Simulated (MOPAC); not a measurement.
AlNH$_{3}$BrO: frequency calculation (part 1 of 2)

The run: frequency calculation of AlNH$_{3}$BrO, SMILES [NH2][Al]([OH])[Br]. Method and program: PM7, closed shell, dispersion built in (MOPAC 23.2.5).

The geometry was optimised with PM7.

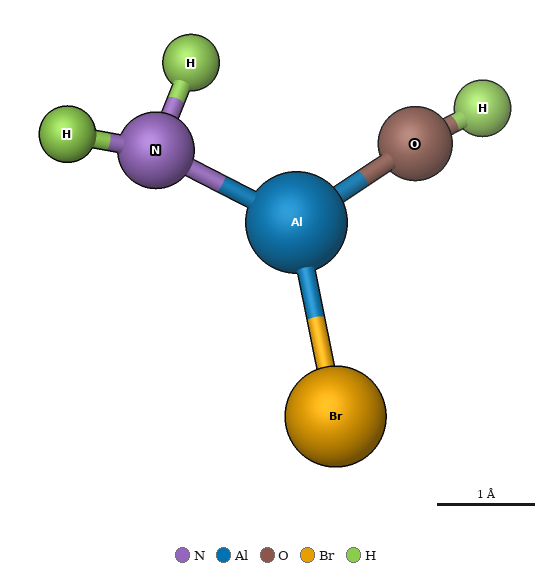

Figure 1. The input geometry (ball-and-stick view, seen at a tilt). Sticks mark near contacts.

**Results in brief**

```tsv
quantity	value
outcome	converged
heat of formation	−142.40 kcal/mol
basis functions	29
zero-point energy	0.036194 hartree
wavenumbers, lowest and highest	154 and 2864 cm⁻¹
hardware	1 thread of Intel Xeon @ 2.90GHz (Ice Lake), 64 GiB of memory available, shared host
peak memory	0.085 GiB
```

**Notes**

MOPAC's energies along a path are heats of formation.

**The input (input.mop)**
```
PM7 FORCE THERMO CHARGE=0 AUX(PRECISION=9) THREADS=1
frequencies of AlBrH3NO

N     -0.602075 1     1.102465 1     0.041253 1
Al    -0.206389 1    -0.503036 1    -0.193117 1
O      1.330386 1    -1.084561 1     0.223183 1
Br    -1.591691 1    -1.913749 1    -1.022003 1
H      0.405998 1     1.287214 1     0.446074 1
H     -1.104180 1     1.951010 1     0.060228 1
H      2.120072 1    -1.466633 1     0.417935 1
```

Launched with:
```bash
mopac input.mop
```

**The program's output**
```
MOPAC v23.2.5
PM7 CALCULATION RESULTS

 *  PM7        - The PM7 Hamiltonian to be used
 *
 *
 *
 *                 CHARGE ON SYSTEM = 0
 *
 *
 *
 *  FORCE      - FORCE CALCULATION SPECIFIED
 *  THREADS=1  - MULTI-THREADING NOT USED
 *  AUX        - OUTPUT AUXILIARY INFORMATION
 *  THERMO     - THERMODYNAMIC QUANTITIES TO BE CALCULATED
PM7 FORCE THERMO CHARGE=0 AUX(PRECISION=9) THREADS=1
 frequencies of AlBrH3NO

   ATOM   CHEMICAL          X               Y               Z
  NUMBER   SYMBOL      (ANGSTROMS)     (ANGSTROMS)     (ANGSTROMS)

     1       N         -0.60207500  *   1.10246500  *   0.04125300  *
     2      Al         -0.20638900  *  -0.50303600  *  -0.19311700  *
     3       O          1.33038600  *  -1.08456100  *   0.22318300  *
     4      Br         -1.59169100  *  -1.91374900  *  -1.02200300  *
     5       H          0.40599800  *   1.28721400  *   0.44607400  *
     6       H         -1.10418000  *   1.95101000  *   0.06022800  *
     7       H          2.12007200  *  -1.46663300  *   0.41793500  *

          CARTESIAN COORDINATES

    NO.       ATOM           X           Y           Z

     1         N         -0.6021      1.1025      0.0413
     2        Al         -0.2064     -0.5030     -0.1931
     3         O          1.3304     -1.0846      0.2232
     4        Br         -1.5917     -1.9137     -1.0220
     5         H          0.4060      1.2872      0.4461
     6         H         -1.1042      1.9510      0.0602
     7         H          2.1201     -1.4666      0.4179

           Empirical Formula: H3 N O Al Br  =     7 atoms

      MOLECULAR POINT GROUP   :   Cs

      RHF CALCULATION, NO. OF DOUBLY OCCUPIED LEVELS = 12

          HEAT OF FORMATION =    -142.396789 KCALS/MOLE

          CARTESIAN COORDINATE DERIVATIVES

   NUMBER  ATOM         X            Y            Z

     1       N      0.004857     0.015901    -0.007299
     2      Al      0.001923    -0.047082    -0.001518
     3       O      0.002156     0.016333    -0.004504
     4      Br     -0.016395     0.040679     0.000967
     5       H     -0.000389     0.020827    -0.002598
     6       H      0.003507    -0.026673     0.008637
     7       H      0.004341    -0.019986     0.006315

 DIPOLE           X         Y         Z       TOTAL
 POINT-CHG.    -2.122     1.790    -0.000     2.777
 HYBRID        -0.022     1.377    -0.001     1.377
 SUM           -2.144     3.167    -0.001     3.825

          GRADIENT NORM =   0.08041

          MOLECULAR WEIGHT =  139.92

          ROTATIONAL CONSTANTS IN CM(-1)

          A =    0.22147231   B =    0.06772361   C =    0.05186416

           PRINCIPAL MOMENTS OF INERTIA IN UNITS OF 10**(-40)*GRAM-CM**2

          A =      126.3939   B =      413.3381   C =      539.7320

          ORIENTATION OF MOLECULE IN FORCE CALCULATION

    NO.       ATOM         X         Y         Z

     1          N      -2.2345    0.8472   -0.0002
     2         Al      -0.5644    0.8472   -0.0002
     3          O       0.3003    2.3051   -0.0002
     4         Br       0.5799   -0.9658    0.0001
     5          H      -2.2301    1.9491   -0.0012
     6          H      -3.1719    0.5408    0.0003
     7          H       0.8274    3.0329    0.0001

    FIRST DERIVATIVES WILL BE USED IN THE CALCULATION OF SECOND DERIVATIVES

          ESTIMATED TIME TO COMPLETE CALCULATION =        0.49 SECONDS

    FOR POINT-GROUP Cs   THERE ARE   2 UNIQUE SYMMETRY FUNCTIONS.

 STEP:   1 TIME =     0.01 SECS, INTEGRAL =      0.01 TIME LEFT: 172799.98
 STEP:   2 TIME =     0.01 SECS, INTEGRAL =      0.02 TIME LEFT: 172799.97
 STEP:   3 TIME =     0.01 SECS, INTEGRAL =      0.03 TIME LEFT: 172799.96
 STEP:   4 TIME =     0.01 SECS, INTEGRAL =      0.04 TIME LEFT: 172799.95
 STEP:   5 TIME =     0.01 SECS, INTEGRAL =      0.04 TIME LEFT: 172799.95
 STEP:   6 TIME =     0.01 SECS, INTEGRAL =      0.05 TIME LEFT: 172799.94
 STEP:   7 TIME =     0.01 SECS, INTEGRAL =      0.06 TIME LEFT: 172799.93
 STEP:   8 TIME =     0.01 SECS, INTEGRAL =      0.07 TIME LEFT: 172799.92
 STEP:   9 TIME =     0.01 SECS, INTEGRAL =      0.08 TIME LEFT: 172799.91
 STEP:  10 TIME =     0.01 SECS, INTEGRAL =      0.09 TIME LEFT: 172799.90
 STEP:  11 TIME =     0.01 SECS, INTEGRAL =      0.09 TIME LEFT: 172799.89
 STEP:  12 TIME =     0.00 SECS, INTEGRAL =      0.10 TIME LEFT: 172799.89
 STEP:  13 TIME =     0.00 SECS, INTEGRAL =      0.10 TIME LEFT: 172799.89
 STEP:  14 TIME =     0.01 SECS, INTEGRAL =      0.11 TIME LEFT: 172799.88
 STEP:  15 TIME =     0.01 SECS, INTEGRAL =      0.12 TIME LEFT: 172799.87
 STEP:  16 TIME =     0.01 SECS, INTEGRAL =      0.12 TIME LEFT: 172799.86
 STEP:  17 TIME =     0.00 SECS, INTEGRAL =      0.13 TIME LEFT: 172799.86
 STEP:  18 TIME =     0.01 SECS, INTEGRAL =      0.14 TIME LEFT: 172799.85
 STEP:  19 TIME =     0.00 SECS, INTEGRAL =      0.14 TIME LEFT: 172799.85
 STEP:  20 TIME =     0.00 SECS, INTEGRAL =      0.14 TIME LEFT: 172799.84
 STEP:  21 TIME =     0.01 SECS, INTEGRAL =      0.15 TIME LEFT: 172799.84

(To convert to Hartree/Bohr^2, multiply by (10^(-21) x N x a0^2)/(4.184 x 627.51) =  0.0642)

           FORCE MATRIX IN MILLIDYNES/ANGSTROM

                  N  1      Al  2       O  3      Br  4       H  5       H  6
 ------------------------------------------------------------------------------
     N    1  11.818965
    Al    2   5.665653  10.395266
     O    3   0.741547   4.869365   9.660663
    Br    4   0.594522   2.041680   0.732248   2.935296
     H    5   3.109565   1.165480   0.188995   0.067222   3.948941
     H    6   4.166013   0.485787   0.011099   0.026226   0.682894   4.647459
     H    7   0.045705   0.647484   3.808755   0.070237   0.023767   0.004952

                  H  7
 ------------------
     H    7   4.335769

          HEAT OF FORMATION =    -142.396789 KCALS/MOLE

          ZERO POINT ENERGY      22.712 KCAL/MOL

           NORMAL COORDINATE ANALYSIS (Total motion = 1 Angstrom)

   Root No.       1         2         3         4         5         6         7         8

                 1 A'      2 A'      1 A"      2 A"      3 A'      4 A'      3 A"      5 A'

                 154.4     220.1     229.9     261.6     440.3     557.0     594.0     652.6

           1    0.0797    0.0057    0.0000    0.0000   -0.0921    0.0242    0.0000    0.0153
           2   -0.0933    0.1378   -0.0000   -0.0000    0.0056   -0.0112   -0.0000   -0.0696
           3    0.0000   -0.0000   -0.0486   -0.0449   -0.0000    0.0000   -0.0002    0.0000
           4    0.0828    0.0070   -0.0000   -0.0000   -0.0912    0.0095   -0.0000   -0.0263
           5    0.0485   -0.0270    0.0000    0.0000    0.1539   -0.0176    0.0000    0.0146
           6    0.0000    0.0000    0.1229    0.0500   -0.0000    0.0000    0.0267   -0.0000
           7   -0.0521   -0.1143    0.0000    0.0000    0.0316   -0.0631    0.0000    0.0183
           8    0.1241    0.0512   -0.0000   -0.0000    0.0711    0.0487   -0.0000    0.0148
           9   -0.0000   -0.0000   -0.0454   -0.0312   -0.0000   -0.0000   -0.0825   -0.0000
          10   -0.0304    0.0212    0.0000    0.0000    0.0410   -0.0032    0.0000   -0.0000
          11   -0.0235   -0.0316   -0.0000   -0.0000   -0.0651    0.0020   -0.0000   -0.0017
          12    0.0000    0.0000   -0.0142   -0.0033    0.0000    0.0000   -0.0013   -0.0000
          13   -0.0451    0.1158    0.0000   -0.0000   -0.2088    0.1072   -0.0000    0.3923
          14   -0.1025    0.1351   -0.0001    0.0000    0.0045    0.0114    0.0000    0.0452
          15    0.0000   -0.0000   -0.5603    0.4585   -0.0000    0.0000    0.0358    0.0000
          16    0.1171   -0.0271    0.0000    0.0000   -0.0580   -0.0034    0.0000   -0.1195
          17   -0.2075    0.2389   -0.0000   -0.0000   -0.1089    0.0789   -0.0000    0.3592
          18    0.0000   -0.0000   -0.0344   -0.2565   -0.0000   -0.0000   -0.0951   -0.0000
          19   -0.1590   -0.2194    0.0000    0.0000    0.2334    0.5585   -0.0001   -0.0670
          20    0.2032    0.1249   -0.0000   -0.0000   -0.0631   -0.3935    0.0001    0.0742
          21   -0.0000   -0.0000   -0.1742   -0.1555    0.0000    0.0001    0.7584   -0.0000

   Root No.       9        10        11        12        13        14        15

                 4 A"      6 A'      7 A'      8 A'      9 A'     10 A'     11 A'

                 856.2     954.0    1092.4    1638.2    2601.7    2771.0    2864.0

           1    0.0000   -0.1521   -0.1839   -0.0545   -0.0087   -0.0013   -0.0560
           2   -0.0000   -0.0058   -0.0295    0.0191   -0.0491   -0.0024   -0.0146
           3   -0.0909   -0.0000    0.0000    0.0000    0.0000   -0.0000   -0.0000
           4   -0.0000    0.0144    0.1387    0.0072    0.0091   -0.0009   -0.0003
           5    0.0000   -0.1145    0.0548    0.0036   -0.0043   -0.0024    0.0002
           6    0.0204    0.0000    0.0000    0.0000   -0.0000    0.0000   -0.0000
           7    0.0000    0.1204   -0.0517   -0.0023    0.0002   -0.0303    0.0016
           8   -0.0000    0.1889   -0.0767   -0.0026    0.0009   -0.0428    0.0020
           9   -0.0075   -0.0000   -0.0000   -0.0000   -0.0000    0.0000    0.0000
          10    0.0000    0.0001   -0.0002   -0.0000   -0.0000   -0.0001    0.0001
          11   -0.0000   -0.0005    0.0004    0.0001    0.0000    0.0003   -0.0001
          12   -0.0005   -0.0000   -0.0000    0.0000    0.0000   -0.0000    0.0000
          13   -0.0000   -0.1029   -0.0223    0.4924   -0.1605   -0.0080   -0.0111
          14    0.0000   -0.0477   -0.0657    0.0881    0.8245    0.0348   -0.0770
          15    0.1873    0.0000    0.0000    0.0000   -0.0001   -0.0000    0.0000
          16   -0.0000   -0.1761   -0.2945    0.1118    0.0600    0.0338    0.7844
          17    0.0001    0.0438    0.2874   -0.4140   -0.0116    0.0106    0.2750
          18    0.6529   -0.0000   -0.0000    0.0001    0.0000   -0.0000    0.0000
          19   -0.0000    0.0907   -0.0018   -0.0008   -0.0226    0.5035   -0.0174
          20    0.0000    0.1928   -0.0908   -0.0013   -0.0305    0.7106   -0.0245
          21    0.0404   -0.0000   -0.0000   -0.0000   -0.0000   -0.0000    0.0000

           MASS-WEIGHTED COORDINATE ANALYSIS (NORMAL COORDINATES)

   Root No.       1         2         3         4         5         6         7         8

                 1 A'      2 A'      1 A"      2 A"      3 A'      4 A'      3 A"      5 A'

                 154.4     220.1     229.9     261.6     440.3     557.0     594.0     652.6

           1    0.2977    0.0235    0.0000    0.0000   -0.2667    0.1157    0.0000    0.0888
           2   -0.3484    0.5736   -0.0000   -0.0000    0.0162   -0.0536   -0.0000   -0.4037
           3    0.0001   -0.0000   -0.1989   -0.2610   -0.0000    0.0000   -0.0010    0.0001
           4    0.4290    0.0407   -0.0000   -0.0000   -0.3665    0.0629   -0.0000   -0.2121
           5    0.2516   -0.1561    0.0001    0.0000    0.6184   -0.1167    0.0000    0.1178
           6    0.0000    0.0000    0.6973    0.4031   -0.0001    0.0000    0.1638   -0.0000
           7   -0.2081   -0.5087    0.0000    0.0000    0.0979   -0.3225    0.0000    0.1133
           8    0.4954    0.2278   -0.0000   -0.0000    0.2201    0.2491   -0.0000    0.0915
           9   -0.0001   -0.0001   -0.1983   -0.1940   -0.0000   -0.0000   -0.3895   -0.0000
          10   -0.2710    0.2105    0.0000    0.0000    0.2838   -0.0361    0.0000   -0.0006
          11   -0.2100   -0.3139   -0.0000   -0.0000   -0.4500    0.0225   -0.0000   -0.0240
          12    0.0000    0.0000   -0.1385   -0.0463    0.0001    0.0000   -0.0135   -0.0000
          13   -0.0452    0.1293    0.0000   -0.0001   -0.1622    0.1376   -0.0000    0.6104
          14   -0.1027    0.1509   -0.0001    0.0001    0.0035    0.0146    0.0000    0.0703
          15    0.0000   -0.0000   -0.6146    0.7148   -0.0000    0.0000    0.0424    0.0000
          16    0.1173   -0.0303    0.0000    0.0000   -0.0451   -0.0044    0.0000   -0.1859
          17   -0.2079    0.2667   -0.0000   -0.0000   -0.0846    0.1013   -0.0000    0.5588
          18    0.0000   -0.0000   -0.0378   -0.3999   -0.0000   -0.0000   -0.1126   -0.0001
          19   -0.1593   -0.2450    0.0000    0.0000    0.1813    0.7168   -0.0001   -0.1042
          20    0.2035    0.1394   -0.0000   -0.0000   -0.0490   -0.5051    0.0001    0.1154
          21   -0.0000   -0.0000   -0.1911   -0.2425    0.0000    0.0001    0.8982   -0.0000

   Root No.       9        10        11        12        13        14        15

                 4 A"      6 A'      7 A'      8 A'      9 A'     10 A'     11 A'

                 856.2     954.0    1092.4    1638.2    2601.7    2771.0    2864.0

           1    0.0000   -0.4532   -0.5802   -0.2923   -0.0374   -0.0053   -0.2419
           2   -0.0000   -0.0173   -0.0930    0.1026   -0.2116   -0.0098   -0.0631
           3   -0.4414   -0.0000    0.0000    0.0000    0.0000   -0.0000   -0.0000
           4   -0.0000    0.0595    0.6076    0.0538    0.0547   -0.0050   -0.0020
           5    0.0000   -0.4733    0.2398    0.0270   -0.0255   -0.0138    0.0014
           6    0.1372    0.0001    0.0000    0.0000   -0.0000    0.0000   -0.0000
           7    0.0000    0.3833   -0.1744   -0.0134    0.0008   -0.1346    0.0073
           8   -0.0000    0.6014   -0.2588   -0.0149    0.0040   -0.1900    0.0091
           9   -0.0388   -0.0000   -0.0000   -0.0001   -0.0000    0.0000    0.0000
          10    0.0000    0.0006   -0.0018   -0.0005   -0.0005   -0.0009    0.0008
          11   -0.0000   -0.0038    0.0029    0.0009    0.0000    0.0025   -0.0010
          12   -0.0063   -0.0000   -0.0000    0.0000    0.0000   -0.0000    0.0000
          13   -0.0000   -0.0822   -0.0189    0.7090   -0.1855   -0.0089   -0.0129
          14    0.0000   -0.0381   -0.0556    0.1268    0.9533    0.0388   -0.0892
          15    0.2439    0.0000    0.0000    0.0000   -0.0001   -0.0000    0.0000
          16   -0.0001   -0.1407   -0.2493    0.1610    0.0694    0.0377    0.9091
          17    0.0001    0.0350    0.2433   -0.5961   -0.0134    0.0118    0.3187
          18    0.8501   -0.0000   -0.0000    0.0001    0.0000   -0.0000    0.0000
          19   -0.0000    0.0725   -0.0016   -0.0012   -0.0262    0.5612   -0.0202
          20    0.0000    0.1541   -0.0768   -0.0019   -0.0353    0.7920   -0.0284
          21    0.0526   -0.0000   -0.0000   -0.0000   -0.0000   -0.0000    0.0000

          DESCRIPTION OF VIBRATIONS

 VIBRATION          1    1A'         ATOM PAIR     ENERGY CONTRIBUTION    RADIAL
 FREQUENCY           154.44         N 1 -- Al2         +18.8% (278.8%)      4.6%
 TRANSITION DIPOLE   0.3579         Al2 -- H 5         +18.1% (273.1%)     11.4%
 TRAVEL (Ang.)       0.3043         Al2 -- O 3         +14.4% (244.2%)      2.9%
 REDUCED MASS        4.7145         N 1 -- H 5         +14.3% (243.4%)     33.5%
 EFFECTIVE MASS     97.1147         Al2 -- Br4         +14.2% (242.3%)      0.0%
 FORCE CONSTANT      0.0663         N 1 -- H 6         +12.6% (228.1%)     31.3%

 VIBRATION          2    2A'         ATOM PAIR     ENERGY CONTRIBUTION    RADIAL
 FREQUENCY           220.07         N 1 -- Al2         +24.7% (182.1%)      0.1%
 TRANSITION DIPOLE   0.5341         N 1 -- H 6         +24.4% (180.8%)     22.1%
 TRAVEL (Ang.)       0.2546         Al2 -- H 5         +23.3% (176.7%)      8.9%
 REDUCED MASS        4.7264         N 1 -- H 5         +18.8% (159.0%)     93.9%
 EFFECTIVE MASS     47.4357
 FORCE CONSTANT      0.1349

 VIBRATION          3    1A"         ATOM PAIR     ENERGY CONTRIBUTION    RADIAL
 FREQUENCY           229.90         N 1 -- Al2         +25.8% ( 98.7%)      0.0%
 TRANSITION DIPOLE   0.1941         Al2 -- H 5         +23.0% ( 93.3%)      0.0%
 TRAVEL (Ang.)       0.2108         Al2 -- O 3         +21.2% ( 89.5%)      0.0%
 REDUCED MASS        6.6011         Al2 -- Br4         +15.4% ( 76.3%)      0.0%
 EFFECTIVE MASS     24.3093         N 1 -- H 5         +11.3% ( 65.3%)      0.0%
 FORCE CONSTANT      0.2056

 VIBRATION          4    2A"         ATOM PAIR     ENERGY CONTRIBUTION    RADIAL
 FREQUENCY           261.65         N 1 -- H 5         +33.4% (116.4%)      0.0%
 TRANSITION DIPOLE   0.7514         Al2 -- H 5         +26.8% (104.2%)      0.0%
 TRAVEL (Ang.)       0.4857         N 1 -- H 6         +15.0% ( 77.9%)      0.0%
 REDUCED MASS        1.0926         N 1 -- Al2         +11.7% ( 68.8%)      0.0%
 EFFECTIVE MASS     10.5497
 FORCE CONSTANT      0.0441
```

The MOPAC run behind this (7 atoms in its input) needed 0.2 s of wall time on one thread of Intel Xeon Platinum 8375C (Ice Lake). The machine was shared with other jobs, which can slow a run.
